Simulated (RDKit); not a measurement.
# SiH3S2Cl (SMILES S[SiH](S)Cl) at 3 levels

We compute a comparison of 3 runs (MMFF94, UFF, extended Hückel) of SiH3S2Cl. 

The results are computed with RDKit 2026.09.1.

## Step 1: The system as given

The species is SiH3S2Cl (7 atoms), meant as a singlet with charge 0. SMILES: `S[SiH](S)Cl`. Geometry: relaxed at GFN2-xTB. This is one conformer, not always the lowest.

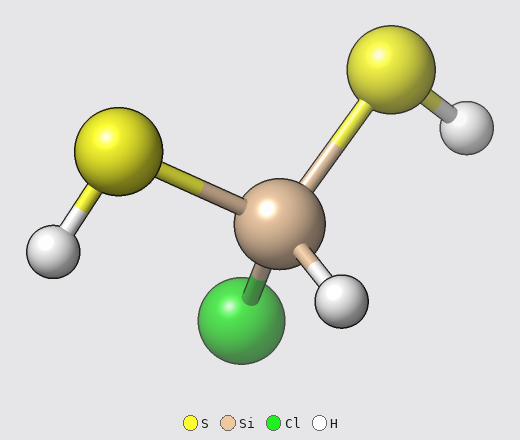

Viewed from a chosen angle; sulfur yellow, silicon light orange, chlorine green, hydrogen white.

## Step 2: The energy at MMFF94 (run 1)

Contents of mol.xyz:

```xyz
7

S     -0.686710     1.324140    -1.394150
Si    -0.030130     0.080440     0.223740
S      1.915680    -0.614550    -0.347790
Cl    -1.304720    -1.452600     0.548870
H     -1.959710     1.361320    -1.026910
H      0.078150     0.876470     1.432710
H      1.987440    -1.575210     0.563530
```

Contents of run.py:

```python
import json
import numpy as np
from rdkit import Chem
from rdkit.Chem import AllChem
from rdkit.Chem import rdDetermineBonds

molecule = Chem.MolFromXYZFile("mol.xyz")
rdDetermineBonds.DetermineBonds(molecule, charge=0)
print("perceived SMILES:", Chem.MolToSmiles(Chem.RemoveHs(molecule)))
symbols = [a.GetSymbol() for a in molecule.GetAtoms()]
start = molecule.GetConformer().GetPositions().copy()

props = AllChem.MMFFGetMoleculeProperties(molecule, mmffVariant="MMFF94")
ff = AllChem.MMFFGetMoleculeForceField(molecule, props)
e = ff.CalcEnergy()
g = np.array(ff.CalcGrad()).reshape(-1, 3)
print(f"MMFF94 energy {e:.5f} kcal/mol, gradient norm {np.linalg.norm(g):.4f} kcal/mol/angstrom")
print("atom  type  charge   gradient")
for i, a in enumerate(symbols):
    print(f"{a:<2}{i + 1:<3} {props.GetMMFFAtomType(i):4d} {props.GetMMFFPartialCharge(i):8.4f}  " + " ".join(f"{c:9.4f}" for c in g[i]))
names = ["Bond", "Angle", "StretchBend", "Oop", "Torsion", "VdW", "Ele"]
terms = []
for name in names:
    for other in names:
        getattr(props, f"SetMMFF{other}Term")(other == name)
    terms.append(AllChem.MMFFGetMoleculeForceField(molecule, props).CalcEnergy())
    print(f"{name:<12} {terms[-1]:11.5f} kcal/mol")
json.dump(dict(symbols=symbols, start=start.tolist(), energy=e, gradient=g.tolist(), charges_other=[props.GetMMFFPartialCharge(i) for i in range(len(symbols))], atom_types=[str(props.GetMMFFAtomType(i)) for i in range(len(symbols))], energy_term_names=names, energy_terms=terms), open("results.json", "w"))
```

On the command line:

```sh
$ python run.py
```

The program printed:

```text
perceived SMILES: S[SiH](S)Cl
MMFF94 energy -22.32200 kcal/mol, gradient norm 27.2460 kcal/mol/angstrom
atom  type  charge   gradient
S 1     15  -0.5100    -3.6656    2.6209   -0.6831
Si2     19   1.2301   -10.8114   -6.1110   15.6207
S 3     15  -0.5100     3.2756   -2.1073    1.7911
Cl4     12  -0.3701     4.0405    5.9628    0.8434
H 5     71   0.1800     7.9195   -0.5778   -2.3587
H 6      5  -0.2000    -0.0346   -5.3233   -9.6705
H 7     71   0.1800    -0.7240    5.5356   -5.5429
Bond             0.52885 kcal/mol
Angle            0.70002 kcal/mol
StretchBend     -0.13581 kcal/mol
Oop              0.00000 kcal/mol
Torsion          0.25024 kcal/mol
VdW             -0.06163 kcal/mol
Ele            -23.60367 kcal/mol
```

Wall time 0.45 s (1 thread of Intel Xeon Platinum 8488C (Sapphire Rapids), shared host).

## Step 3: The energy at UFF (run 2)

Contents of mol.sdf:

```

     RDKit          3D

  7  6  0  0  0  0  0  0  0  0999 V2000
   -0.6867    1.3241   -1.3942 S   0  0  0  0  0  0  0  0  0  0  0  0
   -0.0301    0.0804    0.2237 Si  0  0  0  0  0  4  0  0  0  0  0  0
    1.9157   -0.6146   -0.3478 S   0  0  0  0  0  0  0  0  0  0  0  0
   -1.3047   -1.4526    0.5489 Cl  0  0  0  0  0  0  0  0  0  0  0  0
   -1.9597    1.3613   -1.0269 H   0  0  0  0  0  0  0  0  0  0  0  0
    0.0782    0.8765    1.4327 H   0  0  0  0  0  0  0  0  0  0  0  0
    1.9874   -1.5752    0.5635 H   0  0  0  0  0  0  0  0  0  0  0  0
  2  1  1  0
  3  2  1  0
  4  2  1  0
  5  1  1  0
  6  2  1  0
  7  3  1  0
M  END
$$$$
```

Contents of ff.py:

```python
# UFF energy with RDKit
import json
import numpy as np
from rdkit import Chem
from rdkit.Chem import AllChem

molecule = Chem.MolFromMolFile("mol.sdf", removeHs=False)
symbols = [a.GetSymbol() for a in molecule.GetAtoms()]
start = molecule.GetConformer().GetPositions().copy()

ff = AllChem.UFFGetMoleculeForceField(molecule)
e = ff.CalcEnergy()
g = np.array(ff.CalcGrad()).reshape(-1, 3)
print(f"UFF energy {e:.5f} kcal/mol, gradient norm {np.linalg.norm(g):.4f} kcal/mol/angstrom")
json.dump(dict(symbols=symbols, start=start.tolist(), energy=e, gradient=g.tolist()), open("results.json", "w"))
```

On the command line:

```sh
$ python ff.py
```

The program printed:

```text
UFF energy 5.03694 kcal/mol, gradient norm 83.9630 kcal/mol/angstrom
```

Run time: 0.47 s. Hardware: 1 thread of Intel Xeon Platinum 8488C (Sapphire Rapids), shared host.

## Step 4: The charge distribution at extended Hückel (run 3)

mol.xyz is that of step 2.

Contents of run.py:

```python
# eht eht with RDKit
import json
import numpy as np
from rdkit import Chem
from rdkit.Chem import AllChem
from rdkit.Chem import rdDetermineBonds
from rdkit.Chem import rdEHTTools

mol = Chem.MolFromXYZFile("mol.xyz")
symbols = [a.GetSymbol() for a in mol.GetAtoms()]
start = mol.GetConformer().GetPositions().copy()

ok, res = rdEHTTools.RunMol(mol, keepOverlapAndHamiltonianMatrices=True)
if not ok:
    raise RuntimeError("the extended Hueckel run failed")
eps = np.array(res.GetOrbitalEnergies())
nel = res.numElectrons
homo = (nel + 1) // 2 - 1
print(f"{res.numOrbitals} orbitals, {nel} valence electrons, sum of one-electron energies {res.totalEnergy:.4f} eV")
for i in range(max(0, homo - 5), min(len(eps), homo + 6)):
    print(f"{i + 1:4d} {eps[i]:10.4f} eV", "(HOMO)" if i == homo else "(LUMO)" if i == homo + 1 else "")
q = np.array(res.GetAtomicCharges())
print("Mulliken charges:", " ".join(f"{a}{i + 1}={c:+.3f}" for i, (a, c) in enumerate(zip(symbols, q))))
op = res.GetReducedOverlapPopulationMatrix()
pairs = [(k, i, op[i * (i + 1) // 2 + k]) for i in range(len(symbols)) for k in range(i) if abs(op[i * (i + 1) // 2 + k]) > 0.1]
print("reduced overlap populations above 0.1")
for k, i, p in pairs:
    print(f"  {symbols[k]}{k + 1}-{symbols[i]}{i + 1} {p:7.3f}")
json.dump(dict(symbols=symbols, start=start.tolist(), energy=res.totalEnergy * 23.060548, homo=eps[homo], lumo=eps[homo + 1] if homo + 1 < len(eps) else None, orbital_energies=eps.round(4).tolist(), charges_mulliken=q.tolist(), bond_orders=[[k + 1, i + 1, round(p, 4)] for k, i, p in pairs], nel=nel), open("results.json", "w"))
```

On the command line:

```sh
$ python run.py
```

The program printed:

```text
19 orbitals, 26 valence electrons, sum of one-electron energies -413.1743 eV
   8   -13.7942 eV
   9   -13.6515 eV
  10   -11.7607 eV
  11   -11.4982 eV
  12   -10.9806 eV
  13   -10.8788 eV (HOMO)
  14     0.5743 eV (LUMO)
  15     2.8697 eV
  16     9.0667 eV
  17     9.3674 eV
  18    12.8541 eV
Mulliken charges: S1=-0.275 Si2=+1.224 S3=-0.275 Cl4=-0.347 H5=-0.024 H6=-0.279 H7=-0.024
reduced overlap populations above 0.1
  S1-Si2   0.695
  Si2-S3   0.695
  Si2-Cl4   0.754
  S1-H5   0.729
  Si2-H6   0.706
  S3-H7   0.729
```

Run time: 0.45 s. Hardware: 1 thread of Intel Xeon Platinum 8488C (Sapphire Rapids), shared host.

Atomic charges (e):

| atom | Mulliken |
| --- | --- |
| S1 | -0.275 |
| Si2 | +1.224 |
| S3 | -0.275 |
| Cl4 | -0.347 |
| H5 | -0.024 |
| H6 | -0.279 |
| H7 | -0.024 |

## Step 5: All runs side by side

| run | level | task | energy (Eh) | largest force (eV/Å) | wall time |
| --- | --- | --- | --- | --- | --- |
| 1 | MMFF94 | energy | -0.035572 | 0.865 | 0.45 s |
| 2 | UFF | energy | 0.008027 | 1.636 | 0.47 s |
| 3 | extended Hückel | properties | -15.183875 | – | 0.45 s |

## Step 6: Results

| quantity | value |
| --- | --- |
| run 3: sum of orbital energies | -15.18388 Eh |
| run 3: HOMO energy | -10.88 eV |
| run 3: LUMO energy | 0.57 eV |
| run 3: HOMO–LUMO gap | 11.45 eV |

In words: Force-field and semi-empirical energies have zeros of their own, so their totals don't compare. All runs together took 1.4 s, the longest 0.47 s.
